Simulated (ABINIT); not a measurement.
## Elastic calculation, with input and output: SiF (part 1 of 2)

SiF (Pm-3m, 2 atoms in the cell), computed with Kohn-Sham DFT of a periodic cell, RPBE, PseudoDojo NC SR PBE v0.5 stringent, no spin polarisation (ABINIT 10.8.3).

The structure was built on a prototype by a generator; it need not be a known phase. Some settings of this run were made unusual or wrong on purpose.

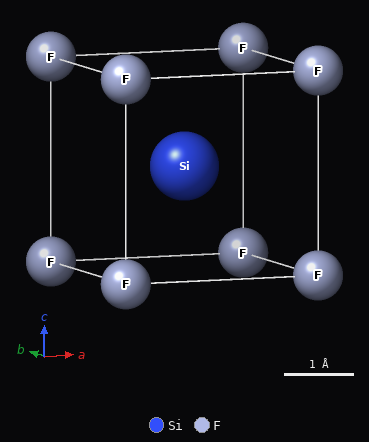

*The structure as given in the input (ball-and-stick view of the cell of the calculation, seen slightly off an axis). An atom can appear more than once, as a periodic image.*

Outcome:

| quantity | value |
| --- | --- |
| outcome | converged |
| space group (tolerance 0.01 Å) | Pm-3m (221) |
| electrons treated | 11 |
| free energy | −680.8333 eV |
| Fermi energy | 7.827 eV |
| pressure | −314.99 GPa |
| largest force (length of the vector) | under 0.001 eV/Å |
| hardware | 1 thread of Intel Xeon @ 2.90GHz (Ice Lake), 176 GiB of memory available, shared host |
| wall time | 18 s |
| peak memory | 0.06 GiB |

What went wrong:

Some settings of this run were drawn to be unusual or wrong (ecut set to 4.0 (from 42.0)). It converged; results that depend on the unusual settings are not reference values. Points of doubt noted for this run: cell under stress; cutoff low for elastic constants; k mesh coarse for metal response.

The input:
```
# Datasets
ndtset 2

# Pseudopotentials
pp_dirpath "./"
pseudos "Si.upf, F.upf"

# Structure
acell 5.723224541 5.723224541 5.723224541
rprim
     1.0000000000     0.0000000000     0.0000000000
     0.0000000000     1.0000000000     0.0000000000
     0.0000000000     0.0000000000     1.0000000000
ntypat 2
znucl 14 9
natom 2
typat 1 2
xred
            1/2            1/2            1/2
            0.0            0.0            0.0

# Plane-wave basis
ecut 4.0

# k points
ngkpt 8 8 8
nshiftk 1
shiftk 0.5 0.5 0.5

# Exchange and correlation
ixc 15

# Bands and occupations
nband 14
occopt 3
tsmear 0.05 eV

# SCF cycle
nstep 60

# Output
prteig 0
prtebands 0
prtwf 0
prtden 0
prtpot 0

# Dataset 1: ground state
kptopt1 1
tolvrs1 1.0e-15
prtwf1 1
tolwfr1 1.0e-14
nbdbuf1 4
nline1 6

# Dataset 2: response at q = 0 to atomic displacements, strain
rfphon2 1
rfstrs2 3
rfatpol2 1 2
rfdir2 1 1 1
getwfk2 1
kptopt2 2
nqpt2 1
qpt2 0.0 0.0 0.0
tolvrs2 1.0e-8
```

File mrgddb.in:
```
merged_DDB
SiF
2
runo_DS1_DDB
runo_DS2_DDB
```

File anaddb.abi:
```
ddb_filepath "merged_DDB"
output_file "anaddb.abo"
outdata_prefix "ana"
asr 1
chneut 0
dipdip 0
dieflag 0
enunit 0
elaflag 5
instrflag 1
eivec 1
nph1l 1
qph1l 0.0 0.0 0.0 1.0
```

Launch command:
```bash
abinit run.abi > log 2>&1
mrgddb < mrgddb.in > mrgddb.log 2>&1
anaddb anaddb.abi > anaddb.log 2>&1
```

The program's output:
```
.Version 10.8.3 of ABINIT
 DATASET    1 : space group Pm -3 m (#221); Bravais cP (primitive cubic)
================================================================================
 Values of the parameters that define the memory need for DATASET  1.
     intxc =       0    ionmov =       0      iscf =       7    lmnmax =       6
     lnmax =       6     mgfft =      12  mpssoang =       3    mqgrid =    3001
     natom =       2  nloc_mem =       1    nspden =       1   nspinor =       1
    nsppol =       1      nsym =      48    n1xccc =    2501    ntypat =       2
    occopt =       3   xclevel =       2
       mpw =          81          nfft =        1728          nkpt =          20
================================================================================
================================================================================

 DATASET    2 : space group Pm -3 m (#221); Bravais cP (primitive cubic)
================================================================================
 Values of the parameters that define the memory need for DATASET  2 (RF).
     intxc =       0      iscf =       7    lmnmax =       6     lnmax =       6
     mgfft =      12  mpssoang =       3    mqgrid =    3001     natom =       2
  nloc_mem =       1    nspden =       1   nspinor =       1    nsppol =       1
      nsym =      48    n1xccc =    2501    ntypat =       2    occopt =       3
   xclevel =       2
      nfft =        1728          nkpt =         256
================================================================================
================================================================================

--------------------------------------------------------------------------------
------------- Echo of variables that govern the present computation ------------
--------------------------------------------------------------------------------
 -outvars: echo values of preprocessed input variables --------
            acell      5.7232245410E+00  5.7232245410E+00  5.7232245410E+00 Bohr
              amu      2.80855000E+01  1.89984032E+01
             ecut      4.00000000E+00 Hartree
           getwfk1          0
           getwfk2          1
              ixc          15
           jdtset        1    2
                       outvar_i_n : Printing only first  50 k-points.
           kptopt1          1
           kptopt2          2
         kptrlatt        8    0    0      0    8    0      0    0    8
          kptrlen      4.57857963E+01
            natom           2
            nband1         14
            nband2         14
           nbdbuf1          4
           nbdbuf2          2
           ndtset           2
            ngfft          12      12      12
             nkpt1         20
             nkpt2        256
            nline1          6
            nline2          4
             nqpt1          0
             nqpt2          1
            nstep          60
             nsym          48
           ntypat           2
                       prtocc : prtvol=0, do not print more k-points.
           occopt           3
        optdriver1          0
        optdriver2          1
           prtden           0
        prtebands           0
           prteig           0
            prtwf1          1
            prtwf2          0
           rfphon1          0
           rfphon2          1
           rfstrs1          0
           rfstrs2          3
           shiftk      5.00000000E-01  5.00000000E-01  5.00000000E-01
          spgroup         221
           tolvrs1     1.00000000E-15
           tolvrs2     1.00000000E-08
           tolwfr1     1.00000000E-14
           tolwfr2     0.00000000E+00
           tsmear      1.83746611E-03 Hartree
            typat      1  2
                       outvars : Printing only first  50 k-points.
           xangst      1.5142999990E+00  1.5142999990E+00  1.5142999990E+00
                       0.0000000000E+00  0.0000000000E+00  0.0000000000E+00
            xcart      2.8616122705E+00  2.8616122705E+00  2.8616122705E+00
                       0.0000000000E+00  0.0000000000E+00  0.0000000000E+00
             xred      5.0000000000E-01  5.0000000000E-01  5.0000000000E-01
                       0.0000000000E+00  0.0000000000E+00  0.0000000000E+00
            znucl       14.00000    9.00000

================================================================================

 chkinp: Checking input parameters for consistency, jdtset=   1.

 chkinp: Checking input parameters for consistency, jdtset=   2.

================================================================================
== DATASET  1 ==================================================================

--- !DatasetInfo
iteration_state: {dtset: 1, }
dimensions: {natom: 2, nkpt: 20, mband: 14, nsppol: 1, nspinor: 1, nspden: 1, mpw: 81, }
cutoff_energies: {ecut:   4.0, pawecutdg:  -1.0, }
electrons: {nelect:   1.10000000E+01, charge:   0.00000000E+00, occopt:   3.00000000E+00, tsmear:   1.83746611E-03, }
meta: {optdriver: 0, ionmov: 0, optcell: 0, iscf: 7, paral_kgb: 0, }
...

 Exchange-correlation functional for the present dataset will be:
  GGA: RPBE functional - ixc=15
  Hammer, L. B. Hansen, and J. K. Norskov, PRB 59, 7413 (1999)

 Real(R)+Recip(G) space primitive vectors, cartesian coordinates (Bohr,Bohr^-1):
 R(1)=  5.7232245  0.0000000  0.0000000  G(1)=  0.1747267  0.0000000  0.0000000
 R(2)=  0.0000000  5.7232245  0.0000000  G(2)=  0.0000000  0.1747267  0.0000000
 R(3)=  0.0000000  0.0000000  5.7232245  G(3)=  0.0000000  0.0000000  0.1747267
 Unit cell volume ucvol=  1.8746593E+02 bohr^3
 Angles (23,13,12)=  9.00000000E+01  9.00000000E+01  9.00000000E+01 degrees

 getcut: wavevector=  0.0000  0.0000  0.0000  ngfft=  12  12  12
         ecut(hartree)=      4.000   => boxcut(ratio)=   2.32887

 getcut : COMMENT -
  Note that boxcut > 2.2 ; recall that boxcut=Gcut(box)/Gcut(sphere) = 2
  is sufficient for exact treatment of convolution.
  Such a large boxcut is a waste : you could raise ecut
  e.g. ecut=    5.423638 Hartrees makes boxcut=2

--- Pseudopotential description ------------------------------------------------
- pspini: atom type   1  psp file is ./Si.upf
  14.00000   4.00000  171031                  znucl, zion, pspdat
12 -101130 2 -1 1510                          pspcod,pspxc,lmax,lloc,mmax
     nproj     2     2     2

- pspini: atom type   2  psp file is ./F.upf
   9.00000   7.00000  171031                  znucl, zion, pspdat
12 -101130 2 -1 832                           pspcod,pspxc,lmax,lloc,mmax
     nproj     2     2     1

   1.56414189E+02                                ecore*ucvol(ha*bohr**3)
--------------------------------------------------------------------------------

================================================================================

--- !BeginCycle
iteration_state: {dtset: 1, }
solver: {iscf: 7, nstep: 60, nline: 6, wfoptalg: 0, }
tolerances: {tolwfr: 1.00E-14, tolvrs: 1.00E-15, }
...

     iter   Etot(hartree)      deltaE(h)  residm     vres2
 ETOT  1  -23.030868623932    -2.303E+01 8.173E-04 4.896E+02
 ETOT  2  -24.757828829683    -1.727E+00 1.669E-04 1.007E+02
 ETOT  3  -24.998695125775    -2.409E-01 1.210E-02 7.061E+00
 ETOT  4  -25.019249339746    -2.055E-02 1.721E-03 2.408E-01
 ETOT  5  -25.020077580530    -8.282E-04 6.260E-05 2.613E-02
 ETOT  6  -25.020162849223    -8.527E-05 4.560E-06 8.518E-05
 ETOT  7  -25.020163105715    -2.565E-07 7.522E-09 5.613E-06
 ETOT  8  -25.020163124066    -1.835E-08 9.502E-10 1.053E-08
 ETOT  9  -25.020163124101    -3.492E-11 1.468E-12 2.490E-11
 ETOT 10  -25.020163124101    -1.421E-13 5.717E-15 4.097E-14
 ETOT 11  -25.020163124101    -3.553E-15 3.502E-15 3.108E-16

 At SCF step   11  max residual=  3.50E-15 < tolwfr=  1.00E-14 AND vres2   =  3.11E-16 < tolvrs=  1.00E-15 =>converged.

 Cartesian components of stress tensor (hartree/bohr^3)
  sigma(1 1)=  1.07062812E-02  sigma(3 2)=  0.00000000E+00
  sigma(2 2)=  1.07062812E-02  sigma(3 1)=  0.00000000E+00
  sigma(3 3)=  1.07062812E-02  sigma(2 1)=  0.00000000E+00

--- !ResultsGS
iteration_state: {dtset: 1, }
comment   : Summary of ground state results
lattice_vectors:
- [  5.7232245,   0.0000000,   0.0000000, ]
- [  0.0000000,   5.7232245,   0.0000000, ]
- [  0.0000000,   0.0000000,   5.7232245, ]
lattice_lengths: [   5.72322,    5.72322,    5.72322, ]
lattice_angles: [ 90.000,  90.000,  90.000, ] # degrees, (23, 13, 12)
lattice_volume:   1.8746593E+02
convergence: {deltae: -3.553E-15, res2:  3.108E-16, residm:  3.502E-15, diffor: null, }
etotal    :  -2.50201631E+01
entropy   :   0.00000000E+00
fermie    :   2.87636829E-01
cartesian_stress_tensor: # hartree/bohr^3
- [  1.07062812E-02,   0.00000000E+00,   0.00000000E+00, ]
- [  0.00000000E+00,   1.07062812E-02,   0.00000000E+00, ]
- [  0.00000000E+00,   0.00000000E+00,   1.07062812E-02, ]
pressure_GPa:  -3.1499E+02
xred      :
- [  5.0000E-01,   5.0000E-01,   5.0000E-01, Si]
- [  0.0000E+00,   0.0000E+00,   0.0000E+00,  F]
cartesian_forces: # hartree/bohr
- [ -0.00000000E+00,  -0.00000000E+00,  -0.00000000E+00, ]
- [ -0.00000000E+00,  -0.00000000E+00,  -0.00000000E+00, ]
force_length_stats: {min:   0.00000000E+00, max:   0.00000000E+00, mean:   0.00000000E+00, }
...

 Integrated electronic density in atomic spheres:
 ------------------------------------------------
 Atom  Sphere_radius  Integrated_density
    1        2.00000          1.44773495
    2        2.00000          6.08002535
================================================================================

 ----iterations are completed or convergence reached----

 Mean square residual over all n,k,spin=   11.969E-16; max=  35.020E-16
 reduced coordinates (array xred) for    2 atoms
       0.500000000000      0.500000000000      0.500000000000
       0.000000000000      0.000000000000      0.000000000000
 rms dE/dt=  0.0000E+00; max dE/dt=  0.0000E+00; dE/dt below (all hartree)
    1       0.000000000000      0.000000000000      0.000000000000
    2       0.000000000000      0.000000000000      0.000000000000

 cartesian coordinates (angstrom) at end:
    1      1.51429999896167     1.51429999896167     1.51429999896167
    2      0.00000000000000     0.00000000000000     0.00000000000000

 cartesian forces (hartree/bohr) at end:
    1     -0.00000000000000    -0.00000000000000    -0.00000000000000
    2     -0.00000000000000    -0.00000000000000    -0.00000000000000
 frms,max,avg= 0.0000000E+00 0.0000000E+00   0.000E+00  0.000E+00  0.000E+00 h/b

 cartesian forces (eV/Angstrom) at end:
    1     -0.00000000000000    -0.00000000000000    -0.00000000000000
    2     -0.00000000000000    -0.00000000000000    -0.00000000000000
 frms,max,avg= 0.0000000E+00 0.0000000E+00   0.000E+00  0.000E+00  0.000E+00 e/A
 length scales=  5.723224541000  5.723224541000  5.723224541000 bohr
              =  3.028599997923  3.028599997923  3.028599997923 angstroms
 Fermi (or HOMO) energy (hartree) =   0.28764   Average Vxc (hartree)=  -0.40115
 Eigenvalues (hartree) for nkpt=  20  k points:
 kpt#   1, nband= 14, wtk=  0.01563, kpt=  0.0625  0.0625  0.0625 (reduced coord)
  -1.56332   -0.10184    0.02703    0.02703    0.04408    0.43593    0.43593    0.46606
   0.52781    0.52781    0.79368    0.85642    0.85642    0.90102
      occupation numbers for kpt#   1
   2.00000    2.00000    2.00000    2.00000    2.00000    0.00000    0.00000    0.00000
   0.00000    0.00000    0.00000    0.00000    0.00000    0.00000
 prteigrs : prtvol=0 or 1, do not print more k-points.

--- !EnergyTerms
iteration_state     : {dtset: 1, }
comment             : Components of total free energy in Hartree
kinetic             :  9.26681750270052E+00
hartree             :  3.49298557667390E+00
xc                  : -5.88534099509842E+00
Ewald energy        : -2.00352745943229E+01
psp_core            :  8.34360606203894E-01
local_psp           : -1.39915596493391E+01
non_local_psp       :  1.29839042057904E+00
internal            : -2.50196211326031E+01
'-kT*entropy'       : -5.41991497807699E-04
total_energy        : -2.50201631241009E+01
total_energy_eV     : -6.80833322707361E+02
band_energy         : -2.44510293005170E+00
...

 Cartesian components of stress tensor (hartree/bohr^3)
  sigma(1 1)=  1.07062812E-02  sigma(3 2)=  0.00000000E+00
  sigma(2 2)=  1.07062812E-02  sigma(3 1)=  0.00000000E+00
  sigma(3 3)=  1.07062812E-02  sigma(2 1)=  0.00000000E+00

-Cartesian components of stress tensor (GPa)         [Pressure= -3.1499E+02 GPa]
- sigma(1 1)=  3.14989668E+02  sigma(3 2)=  0.00000000E+00
- sigma(2 2)=  3.14989668E+02  sigma(3 1)=  0.00000000E+00
- sigma(3 3)=  3.14989668E+02  sigma(2 1)=  0.00000000E+00

================================================================================
== DATASET  2 ==================================================================

--- !DatasetInfo
iteration_state: {dtset: 2, }
dimensions: {natom: 2, nkpt: 256, mband: 14, nsppol: 1, nspinor: 1, nspden: 1, mpw: 81, }
cutoff_energies: {ecut:   4.0, pawecutdg:  -1.0, }
electrons: {nelect:   1.10000000E+01, charge:   0.00000000E+00, occopt:   3.00000000E+00, tsmear:   1.83746611E-03, }
meta: {optdriver: 1, rfphon: 1, rfstrs: 3, }
...

 mkfilename : getwfk/=0, take file _WFK from output of DATASET   1.

 Exchange-correlation functional for the present dataset will be:
  GGA: RPBE functional - ixc=15
  Hammer, L. B. Hansen, and J. K. Norskov, PRB 59, 7413 (1999)

 Real(R)+Recip(G) space primitive vectors, cartesian coordinates (Bohr,Bohr^-1):
 R(1)=  5.7232245  0.0000000  0.0000000  G(1)=  0.1747267  0.0000000  0.0000000
 R(2)=  0.0000000  5.7232245  0.0000000  G(2)=  0.0000000  0.1747267  0.0000000
 R(3)=  0.0000000  0.0000000  5.7232245  G(3)=  0.0000000  0.0000000  0.1747267
 Unit cell volume ucvol=  1.8746593E+02 bohr^3
 Angles (23,13,12)=  9.00000000E+01  9.00000000E+01  9.00000000E+01 degrees
 setup1 : take into account q-point for computing boxcut.

 getcut: wavevector=  0.0000  0.0000  0.0000  ngfft=  12  12  12
         ecut(hartree)=      4.000   => boxcut(ratio)=   2.32887

 getcut : COMMENT -
  Note that boxcut > 2.2 ; recall that boxcut=Gcut(box)/Gcut(sphere) = 2
  is sufficient for exact treatment of convolution.
  Such a large boxcut is a waste : you could raise ecut
  e.g. ecut=    5.423638 Hartrees makes boxcut=2
```
